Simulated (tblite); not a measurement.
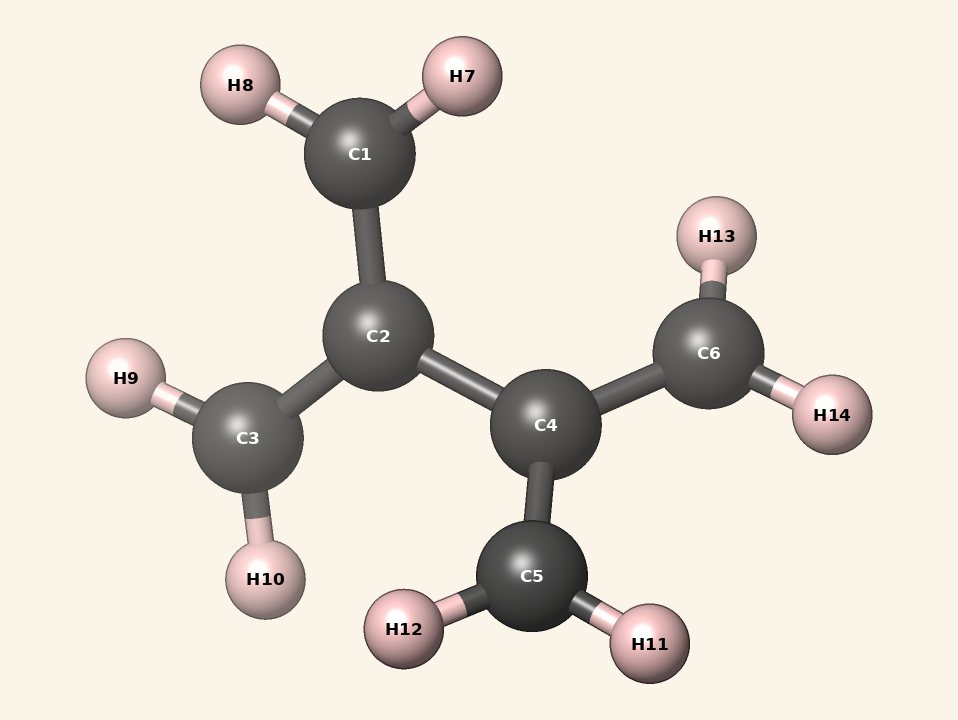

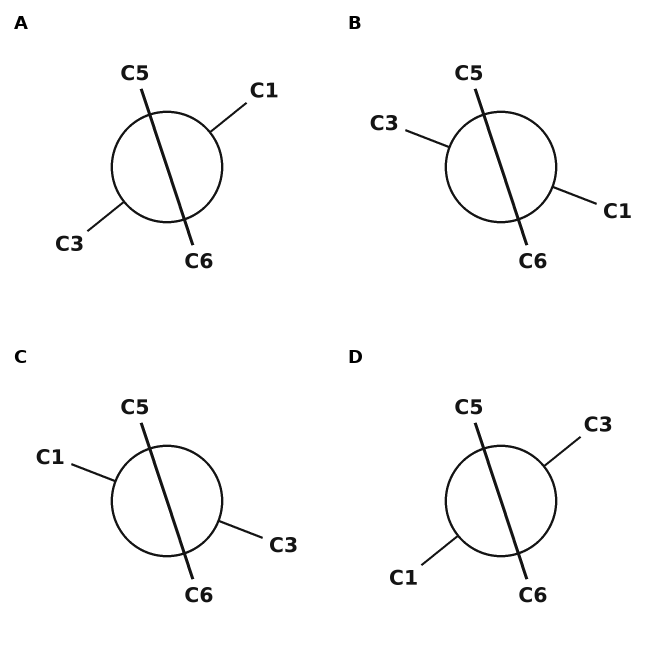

Depth is shown by fading: the farther an atom, the more it takes the colour of the background. Bonds that would overlap in a projection are set slightly apart. Charge 0, triplet. The computed structure is the end point of a GFN2-xTB optimisation. A GFN2-xTB frequency run at this geometry shows a minimum.

Which Newman projection shows the view along C4–C2, with C4 in front?

B. The torsion angle C5–C4–C2–C1 is 129°, anticlinal.

The spin state was imposed, and no run here compares it with a lower spin, which may lie lower.

Run time: the GFN2-xTB harmonic vibrations run behind this (14 atoms in its input) took 0.23 s (wall time) on one thread of Arm Neoverse V2, with a peak memory of 0.17 GiB. The host was shared with other jobs.
